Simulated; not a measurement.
## NaHgBr$_{3}$: geometry relaxation (part 1 of 4)

NaHgBr$_{3}$ (P1, 10 atoms in the cell), computed with DFT, PBEsol, plane waves, PAW, no spin polarisation.

The structure was built on a prototype by a generator; it need not be a known phase.

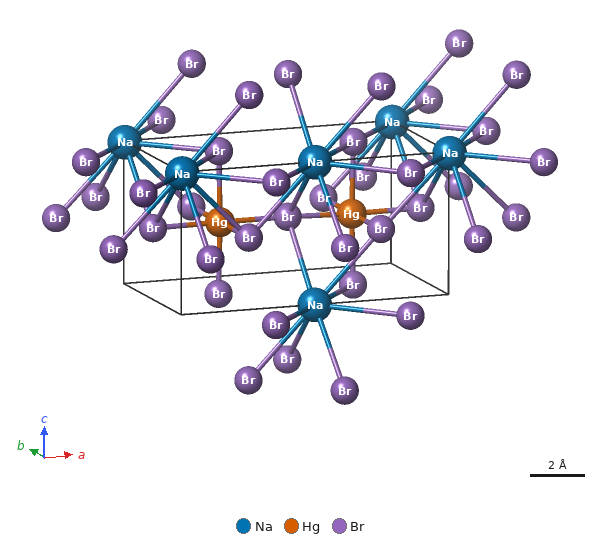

Fig. 1: The starting structure (ball-and-stick view of the cell of the calculation, seen slightly off an axis; bonded neighbours outside the cell are drawn too). An atom can appear more than once, as a periodic image.

The input:
```yaml
crystal:
  lattice:
    - [10.9254895748, -0.0383706538, -0.1140604229]
    - [-0.0191853269, 5.5000268805, -0.0194982596]
    - [-0.0570302114, -0.0194982596, 5.5322850119]
  atoms:
    - { symbol: Na, position: [0.0028859525, -0.0004328693, -0.0102945773] }
    - { symbol: Hg, position: [0.2509746205, 0.4935152605, 0.5051599101] }
    - { symbol: Br, position: [0.2493998333, 0.5079745469, -2.07874e-05] }
    - { symbol: Br, position: [0.2505220795, -0.0101403554, 0.507053486] }
    - { symbol: Br, position: [0.0009858109, 0.494878052, 0.4985435945] }
    - { symbol: Na, position: [0.5018698041, 0.0088100269, -0.0041105407] }
    - { symbol: Hg, position: [0.7477039684, 0.5116653767, 0.489954668] }
    - { symbol: Br, position: [0.7522242019, 0.5083359958, -0.0063658746] }
    - { symbol: Br, position: [0.7493351909, 0.0104587261, 0.4920332058] }
    - { symbol: Br, position: [0.5055091162, 0.5008482469, 0.5054354082] }
kpoints:
  mp_grid: { grid: [2, 4, 4] }
hamiltonian:
  xc: pbesol
scf:
  occupations: { method: fermi_dirac, width: 0.05 }
relax:
  f_tol: 0.01
  cell: {}
  max_steps: 120
output:
  write_density: true
  write_potential: true
  elf: true
  volumetric_format: npy
```

Run on 2 threads of Arm Neoverse V1, 24 GiB of memory available, shared host.

Command:
```bash
dft run input.yaml --threads 2 --pin off --max-ram 2211MiB --backend cpu --events-out ev --progress --plain --runs-dir out
```

What the program printed:
```
Engine: dft, aarch64-unknown-linux-gnu
Pseudopotentials: kind: paw
Pseudopotential: Na, paw, valence charge 9, recommended cutoff 420 eV (normal), Na.paw
Pseudopotential: Hg, paw, valence charge 20, recommended cutoff 420 eV (normal), Hg.paw
Pseudopotential: Br, paw, valence charge 7, recommended cutoff 420 eV (normal), Br.paw
Functional definition: PBEsol
  exchange = pbesol_x
  correlation = pbesol_c
Crystal: 10 atoms, lattice volume = 332.394 Å³
Basis set: ecut = 420 eV, 6491 PW (Γ), exchange–correlation on 150×80×80 points (8 copies of the dense FFT grid, shifted against one another)
Bands: 60, of which v1, the nominal top of the filled ones, is band 50 counted from 1 (49 counted from 0)
Symmetry: 1 space group operations
Space group: P1 (ITA 1), of the structure as read, at distance tolerance 6.9e-5 Å
k-points: 20 of 32 (time reversal used)
Non-local potential: Na, projectors of the file, l = 0: 3, l = 1: 2, l = 2: 1
Non-local potential: Hg, projectors of the file, l = 0: 3, l = 1: 2, l = 2: 2, l = 3: 1
Non-local potential: Br, projectors of the file, l = 0: 2, l = 1: 2, l = 2: 2
PAW form: soft (Blöchl's): semilocal exchange-correlation on the pseudo side does not see the compensation charge
PAW frozen core: Na, regenerated for the run's functional, and the local potential with it (the file was generated under x = pbe(κ = 0.804, μ = 0.2195149727645171), c = pbe(β = 0.06672455060314922))
PAW frozen core: Hg, regenerated for the run's functional, and the local potential with it (the file was generated under x = pbe(κ = 0.804, μ = 0.2195149727645171), c = pbe(β = 0.06672455060314922))
PAW frozen core: Br, regenerated for the run's functional, and the local potential with it (the file was generated under x = pbe(κ = 0.804, μ = 0.2195149727645171), c = pbe(β = 0.06672455060314922))
PAW one-centre angular grid: Na, 110 points (default); XC on 64 Gauss nodes
PAW one-centre angular grid: Hg, 590 points (default); XC on 64 Gauss nodes
PAW one-centre angular grid: Br, 110 points (default); XC on 64 Gauss nodes
Initial density: superposition of atomic densities (neutral atoms: chi_scale 0, normalization atom), corrected by the library's trained network
Initial wavefunctions: pseudopotential atomic-orbital guess
Functional: x = pbesol(κ = 0.804, μ = 0.12345679012345678), c = pbesol(β = 0.046)
SCF iter   1: F=—  HF=-46713.737829 eV  |F-HF|=—  |Δ(HF+E_count)|=         —  Δρ=1.76e-3  dr2=1.22e-2  ethr=1.77e-3  ⟨swp⟩=9.1  Hψ=5266  notcnv=0  defer=23
preconditioner: auto → LDOS  [insulator: Δε(μ)=0.376 eV  Ē_g=10.217 eV  σ=0.050 eV  W_gap=0.84  n_scr=54 (ndim 8)  ℏωp=16.8 eV  f_vac=0.198  D(μ)=1.13/eV (n_scr^D=2)  ε∞_Penn≈3.7  β→1.0]
SCF iter   2: F=—  HF=-46713.744471 eV  |F-HF|=—  |Δ(HF+E_count)|=   6.64e-3  Δρ=1.01e-3  dr2=3.36e-3  ethr=1.22e-5  ⟨swp⟩=2.9  Hψ=2560  notcnv=0  defer=84
SCF iter   3: F=—  HF=-46713.743005 eV  |F-HF|=—  |Δ(HF+E_count)|=   1.47e-3  Δρ=2.03e-4  dr2=1.79e-4  ethr=3.36e-6  ⟨swp⟩=2.0  Hψ=1965  notcnv=0  defer=84
SCF iter   4: F=—  HF=-46713.742992 eV  |F-HF|=—  |Δ(HF+E_count)|=   1.29e-5  Δρ=1.30e-4  dr2=8.30e-5  ethr=1.79e-7  ⟨swp⟩=2.0  Hψ=2069  notcnv=0  defer=84
SCF iter   5: F=—  HF=-46713.742676 eV  |F-HF|=—  |Δ(HF+E_count)|=   3.16e-4  Δρ=2.99e-5  dr2=4.03e-6  ethr=8.30e-8  ⟨swp⟩=2.0  Hψ=1734  notcnv=0  defer=84
SCF iter   6: F=—  HF=-46713.742674 eV  |F-HF|=—  |Δ(HF+E_count)|=   1.66e-6  Δρ=9.21e-6  dr2=3.46e-7  ethr=4.03e-9  ⟨swp⟩=2.1  Hψ=1746  notcnv=0  defer=84
SCF iter   7: F=-46713.742674 eV  HF=-46713.742674 eV  |F-HF|=3.91e-9  |Δ(HF+E_count)|=   1.14e-7  Δρ=1.26e-6  dr2=8.03e-9  ethr=1.00e-10  ⟨swp⟩=9.9  Hψ=8271  notcnv=0
SCF 1 converged in 7 iterations: F = -46713.742674 eV  dr2 = 8.03e-9
  greatest PAW one-centre occupation: 1.000 electrons in one spin orbital (limit 2), on the Hg atom at site 6 (counted from 0), in its partial waves of l = 0
relax step   1: F+E_penalty+E_count = -46713.74267408 eV  Δ(F+E_penalty+E_count) = +0.000e0 eV  max|allowed force component| = 4.377e-1 eV/Å  Δτ_max = 0.0000 Å  P = -0.291 GPa  Ω = 332.394 Å³  (7 SCF iters, dr2 threshold 1.00e-7 eV, accepted)
Crystal: 10 atoms, lattice volume = 329.528 Å³
Basis set: ecut = 420 eV, 6427 PW (Γ), exchange–correlation on 150×80×80 points (8 copies of the dense FFT grid, shifted against one another)
Initial density: handed on by an earlier stage of this run
Initial wavefunctions: those handed on with the density
iter 1 solved again at ethr=1.41e-5 eV; its pass at ethr=3.10e-3 eV (dr2=1.41e-2 eV) is discarded
SCF iter   1: F=—  HF=-46713.776577 eV  |F-HF|=—  |Δ(HF+E_count)|=         —  Δρ=2.88e-3  dr2=1.42e-2  ethr=1.41e-5  ⟨swp⟩=2.9  Hψ=5696  notcnv=0
preconditioner: auto → LDOS  [insulator: Δε(μ)=0.439 eV  Ē_g=10.275 eV  σ=0.050 eV  W_gap=0.86  n_scr=54 (ndim 8)  ℏωp=16.9 eV  f_vac=0.189  D(μ)=1.14/eV (n_scr^D=2)  ε∞_Penn≈3.7  β→1.0]
SCF iter   2: F=—  HF=-46713.777648 eV  |F-HF|=—  |Δ(HF+E_count)|=   1.07e-3  Δρ=1.44e-3  dr2=1.63e-2  ethr=1.41e-5  ⟨swp⟩=2.4  Hψ=2326  notcnv=0
SCF iter   3: F=—  HF=-46713.772520 eV  |F-HF|=—  |Δ(HF+E_count)|=   5.13e-3  Δρ=3.90e-4  dr2=8.62e-4  ethr=1.41e-5  ⟨swp⟩=2.0  Hψ=2212  notcnv=0
SCF iter   4: F=—  HF=-46713.771998 eV  |F-HF|=—  |Δ(HF+E_count)|=   5.22e-4  Δρ=7.96e-5  dr2=1.58e-5  ethr=8.62e-7  ⟨swp⟩=2.0  Hψ=1760  notcnv=0
SCF iter   5: F=—  HF=-46713.771994 eV  |F-HF|=—  |Δ(HF+E_count)|=   4.27e-6  Δρ=1.71e-5  dr2=1.43e-6  ethr=1.58e-8  ⟨swp⟩=2.1  Hψ=1935  notcnv=0
SCF iter   6: F=-46713.771994 eV  HF=-46713.771994 eV  |F-HF|=3.90e-8  |Δ(HF+E_count)|=   2.19e-7  Δρ=5.24e-6  dr2=1.11e-7  ethr=1.00e-9  ⟨swp⟩=10.5  Hψ=8845  notcnv=0
SCF 2 converged in 6 iterations: F = -46713.771994 eV  dr2 = 1.11e-7
[... from here on the iterations of each SCF are left out, up to the last one ...]
relax step   2: F+E_penalty+E_count = -46713.77199379 eV  Δ(F+E_penalty+E_count) = -2.932e-2 eV  max|allowed force component| = 5.324e-2 eV/Å  Δτ_max = 0.0732 Å  P = -0.094 GPa  Ω = 329.528 Å³  energy of the carried Pulay correction = +2.778e-4 eV  (6 SCF iters, dr2 threshold 1.00e-6 eV, accepted)
[... from here on the SCF iterations and repeated set-up lines of each step are left out, up to the last step ...]
SCF 3 converged in 5 iterations: F = -46713.775962 eV  dr2 = 8.97e-8
relax step   3: F+E_penalty+E_count = -46713.77596184 eV  Δ(F+E_penalty+E_count) = -3.968e-3 eV  max|allowed force component| = 3.776e-2 eV/Å  Δτ_max = 0.0102 Å  P = -0.006 GPa  Ω = 328.501 Å³  energy of the carried Pulay correction = +3.779e-4 eV  (5 SCF iters, dr2 threshold 1.77e-7 eV, accepted)
SCF 4 converged in 7 iterations: F = -46713.790231 eV  dr2 = 7.51e-9
relax step   4: F+E_penalty+E_count = -46713.79023111 eV  Δ(F+E_penalty+E_count) = -1.427e-2 eV  max|allowed force component| = 9.739e-2 eV/Å  Δτ_max = 0.0619 Å  P = +0.181 GPa  Ω = 326.437 Å³  energy of the carried Pulay correction = +5.801e-4 eV  (7 SCF iters, dr2 threshold 8.91e-8 eV, accepted)
SCF 5 converged in 7 iterations: F = -46713.848022 eV  dr2 = 7.02e-8
relax step   5: F+E_penalty+E_count = -46713.84802210 eV  Δ(F+E_penalty+E_count) = -5.779e-2 eV  max|allowed force component| = 2.491e-1 eV/Å  Δτ_max = 0.1961 Å  P = +0.490 GPa  Ω = 323.650 Å³  energy of the carried Pulay correction = +8.550e-4 eV  (7 SCF iters, dr2 threshold 5.93e-7 eV, accepted)
SCF 6 converged in 7 iterations: F = -46713.914661 eV  dr2 = 9.01e-8
relax step   6: F+E_penalty+E_count = -46713.91466085 eV  Δ(F+E_penalty+E_count) = -6.664e-2 eV  max|allowed force component| = 3.157e-1 eV/Å  Δτ_max = 0.1933 Å  P = +0.715 GPa  Ω = 322.961 Å³  energy of the carried Pulay correction = +9.234e-4 eV  (7 SCF iters, dr2 threshold 1.00e-6 eV, accepted)
SCF 7 converged in 7 iterations: F = -46714.044077 eV  dr2 = 1.25e-7
relax step   7: F+E_penalty+E_count = -46714.04407745 eV  Δ(F+E_penalty+E_count) = -1.294e-1 eV  max|allowed force component| = 2.071e-1 eV/Å  Δτ_max = 0.1919 Å  P = +0.375 GPa  Ω = 327.973 Å³  energy of the carried Pulay correction = +4.295e-4 eV  (7 SCF iters, dr2 threshold 1.00e-6 eV, accepted)
SCF 8 converged in 6 iterations: F = -46714.170749 eV  dr2 = 8.85e-7
relax step   8: F+E_penalty+E_count = -46714.17074905 eV  Δ(F+E_penalty+E_count) = -1.267e-1 eV  max|allowed force component| = 1.333e-1 eV/Å  Δτ_max = 0.1972 Å  P = -0.010 GPa  Ω = 333.838 Å³  energy of the carried Pulay correction = -1.391e-4 eV  (6 SCF iters, dr2 threshold 1.00e-6 eV, accepted)
SCF 9 converged in 6 iterations: F = -46714.258828 eV  dr2 = 6.02e-7
relax step   9: F+E_penalty+E_count = -46714.25882763 eV  Δ(F+E_penalty+E_count) = -8.808e-2 eV  max|allowed force component| = 1.607e-1 eV/Å  Δτ_max = 0.1950 Å  P = -0.033 GPa  Ω = 336.660 Å³  energy of the carried Pulay correction = -4.091e-4 eV  (6 SCF iters, dr2 threshold 1.00e-6 eV, accepted)
SCF 10 converged in 6 iterations: F = -46714.328570 eV  dr2 = 9.55e-7
relax step  10: F+E_penalty+E_count = -46714.32857050 eV  Δ(F+E_penalty+E_count) = -6.974e-2 eV  max|allowed force component| = 1.478e-1 eV/Å  Δτ_max = 0.2000 Å  P = -0.054 GPa  Ω = 337.634 Å³  energy of the carried Pulay correction = -5.018e-4 eV  (6 SCF iters, dr2 threshold 1.00e-6 eV, accepted)
SCF 11 converged in 6 iterations: F = -46714.371079 eV  dr2 = 6.52e-7
relax step  11: F+E_penalty+E_count = -46714.37107887 eV  Δ(F+E_penalty+E_count) = -4.251e-2 eV  max|allowed force component| = 1.168e-1 eV/Å  Δτ_max = 0.1950 Å  P = +0.027 GPa  Ω = 337.402 Å³  energy of the carried Pulay correction = -4.797e-4 eV  (6 SCF iters, dr2 threshold 1.00e-6 eV, accepted)
SCF 12 converged in 6 iterations: F = -46714.392052 eV  dr2 = 4.51e-7
relax step  12: F+E_penalty+E_count = -46714.39205167 eV  Δ(F+E_penalty+E_count) = -2.097e-2 eV  max|allowed force component| = 7.454e-2 eV/Å  Δτ_max = 0.1740 Å  P = -0.066 GPa  Ω = 338.552 Å³  energy of the carried Pulay correction = -5.889e-4 eV  (6 SCF iters, dr2 threshold 8.52e-7 eV, accepted)
SCF 13 converged in 7 iterations: F = -46714.396214 eV  dr2 = 4.73e-8
relax step  13: F+E_penalty+E_count = -46714.39621383 eV  Δ(F+E_penalty+E_count) = -4.162e-3 eV  max|allowed force component| = 2.199e-1 eV/Å  Δτ_max = 0.1862 Å  P = -0.179 GPa  Ω = 337.772 Å³  energy of the carried Pulay correction = -5.148e-4 eV  (7 SCF iters, dr2 threshold 3.47e-7 eV, accepted)
SCF 14 converged in 6 iterations: F = -46714.440275 eV  dr2 = 3.41e-7
relax step  14: F+E_penalty+E_count = -46714.44027475 eV  Δ(F+E_penalty+E_count) = -4.406e-2 eV  max|allowed force component| = 1.286e-1 eV/Å  Δτ_max = 0.0781 Å  P = +0.127 GPa  Ω = 336.396 Å³  energy of the carried Pulay correction = -3.839e-4 eV  (6 SCF iters, dr2 threshold 1.00e-6 eV, accepted)
SCF 15 converged in 7 iterations: F = -46714.499315 eV  dr2 = 3.79e-7
relax step  15: F+E_penalty+E_count = -46714.49931526 eV  Δ(F+E_penalty+E_count) = -5.904e-2 eV  max|allowed force component| = 4.403e-1 eV/Å  Δτ_max = 0.1953 Å  P = +0.320 GPa  Ω = 336.765 Å³  energy of the carried Pulay correction = -4.191e-4 eV  (7 SCF iters, dr2 threshold 1.00e-6 eV, accepted)
SCF 16 converged in 7 iterations: F = -46714.541569 eV  dr2 = 1.89e-7
relax step  16: F+E_penalty+E_count = -46714.54156927 eV  Δ(F+E_penalty+E_count) = -4.225e-2 eV  max|allowed force component| = 4.844e-1 eV/Å  Δτ_max = 0.1783 Å  P = +0.657 GPa  Ω = 341.539 Å³  energy of the carried Pulay correction = -8.706e-4 eV  (7 SCF iters, dr2 threshold 1.00e-6 eV, accepted)
SCF 17 converged in 6 iterations: F = -46714.643977 eV  dr2 = 9.19e-7
relax step  17: F+E_penalty+E_count = -46714.64397724 eV  Δ(F+E_penalty+E_count) = -1.024e-1 eV  max|allowed force component| = 8.862e-2 eV/Å  Δτ_max = 0.2000 Å  P = +0.125 GPa  Ω = 346.677 Å³  energy of the carried Pulay correction = -1.349e-3 eV  (6 SCF iters, dr2 threshold 1.00e-6 eV, accepted)
SCF 18 converged in 7 iterations: F = -46714.711255 eV  dr2 = 1.90e-7
relax step  18: F+E_penalty+E_count = -46714.71125533 eV  Δ(F+E_penalty+E_count) = -6.728e-2 eV  max|allowed force component| = 7.778e-2 eV/Å  Δτ_max = 0.1960 Å  P = -0.126 GPa  Ω = 348.919 Å³  energy of the carried Pulay correction = -1.556e-3 eV  (7 SCF iters, dr2 threshold 5.03e-7 eV, accepted)
SCF 19 converged in 7 iterations: F = -46714.773149 eV  dr2 = 5.44e-7
relax step  19: F+E_penalty+E_count = -46714.77314868 eV  Δ(F+E_penalty+E_count) = -6.189e-2 eV  max|allowed force component| = 2.060e-1 eV/Å  Δτ_max = 0.1972 Å  P = -0.393 GPa  Ω = 348.810 Å³  energy of the carried Pulay correction = -1.546e-3 eV  (7 SCF iters, dr2 threshold 7.10e-7 eV, accepted)
SCF 20 converged in 6 iterations: F = -46714.802742 eV  dr2 = 8.92e-7
relax step  20: F+E_penalty+E_count = -46714.80274187 eV  Δ(F+E_penalty+E_count) = -2.959e-2 eV  max|allowed force component| = 3.011e-1 eV/Å  Δτ_max = 0.1527 Å  P = -0.266 GPa  Ω = 343.834 Å³  energy of the carried Pulay correction = -1.085e-3 eV  (6 SCF iters, dr2 threshold 1.00e-6 eV, accepted)
SCF 21 converged in 7 iterations: F = -46714.862062 eV  dr2 = 1.02e-7
relax step  21: F+E_penalty+E_count = -46714.86206212 eV  Δ(F+E_penalty+E_count) = -5.932e-2 eV  max|allowed force component| = 2.186e-1 eV/Å  Δτ_max = 0.1279 Å  P = -0.053 GPa  Ω = 338.393 Å³  energy of the carried Pulay correction = -5.738e-4 eV  (7 SCF iters, dr2 threshold 1.00e-6 eV, accepted)
SCF 22 converged in 6 iterations: F = -46714.888860 eV  dr2 = 7.61e-7
relax step  22: F+E_penalty+E_count = -46714.88885995 eV  Δ(F+E_penalty+E_count) = -2.680e-2 eV  max|allowed force component| = 2.072e-1 eV/Å  Δτ_max = 0.1298 Å  P = -0.259 GPa  Ω = 334.633 Å³  energy of the carried Pulay correction = -2.154e-4 eV  (6 SCF iters, dr2 threshold 1.00e-6 eV, accepted)
SCF 23 converged in 7 iterations: F = -46714.878526 eV  dr2 = 1.54e-7
relax step  23: F+E_penalty+E_count = -46714.87852646 eV  Δ(F+E_penalty+E_count) = +1.033e-2 eV  max|allowed force component| = 2.564e-1 eV/Å  Δτ_max = 0.1316 Å  P = +0.287 GPa  Ω = 332.369 Å³  energy of the carried Pulay correction = +2.367e-6 eV  (7 SCF iters, dr2 threshold 1.00e-6 eV, rejected (line search))
SCF 24 converged in 11 iterations: F = -46714.921554 eV  dr2 = 1.81e-11
relax step  24: F+E_penalty+E_count = -46714.92155367 eV  Δ(F+E_penalty+E_count) = -3.269e-2 eV  max|allowed force component| = 1.066e-1 eV/Å  Δτ_max = 0.0525 Å  P = -0.057 GPa  Ω = 332.127 Å³  energy of the carried Pulay correction = +2.570e-5 eV  (11 SCF iters, accepted)
SCF 25 converged in 6 iterations: F = -46714.933064 eV  dr2 = 3.84e-7
relax step  25: F+E_penalty+E_count = -46714.93306368 eV  Δ(F+E_penalty+E_count) = -1.151e-2 eV  max|allowed force component| = 2.740e-2 eV/Å  Δτ_max = 0.0697 Å  P = +0.006 GPa  Ω = 333.222 Å³  energy of the carried Pulay correction = -7.987e-5 eV  (6 SCF iters, dr2 threshold 7.10e-7 eV, accepted)
SCF 26 converged in 7 iterations: F = -46714.934422 eV  dr2 = 4.01e-9
relax step  26: F+E_penalty+E_count = -46714.93442150 eV  Δ(F+E_penalty+E_count) = -1.358e-3 eV  max|allowed force component| = 1.800e-2 eV/Å  Δτ_max = 0.0310 Å  P = +0.009 GPa  Ω = 333.731 Å³  energy of the carried Pulay correction = -1.288e-4 eV  (7 SCF iters, dr2 threshold 4.69e-8 eV, accepted)
SCF 27 converged in 7 iterations: F = -46714.934815 eV  dr2 = 4.06e-9
relax step  27: F+E_penalty+E_count = -46714.93481536 eV  Δ(F+E_penalty+E_count) = -3.939e-4 eV  max|allowed force component| = 9.795e-3 eV/Å  Δτ_max = 0.0258 Å  P = -0.008 GPa  Ω = 334.264 Å³  energy of the carried Pulay correction = -1.800e-4 eV  (7 SCF iters, dr2 threshold 2.03e-8 eV, accepted)
SCF 28 converged in 8 iterations: F = -46715.009982 eV  dr2 = 3.79e-11
relax step  28: F+E_penalty+E_count = -46715.00998190 eV  Δ(F+E_penalty+E_count) = -7.517e-2 eV  max|allowed force component| = 1.076e-2 eV/Å  Δτ_max = 0.0000 Å  P = +0.371 GPa  Ω = 334.264 Å³  stress off target by 1.04e0 GPa  SCF on the basis re-selected at this cell (its energy is not comparable with the rows above)  (8 SCF iters)
SCF 29 converged in 6 iterations: F = -46715.069404 eV  dr2 = 7.79e-7
```

Cost: the PBEsol relaxation behind this (10 atoms in its input) took 16 min of wall time on 2 threads of Arm Neoverse V1. The machine was shared, so the time is rough. The program was a development build.
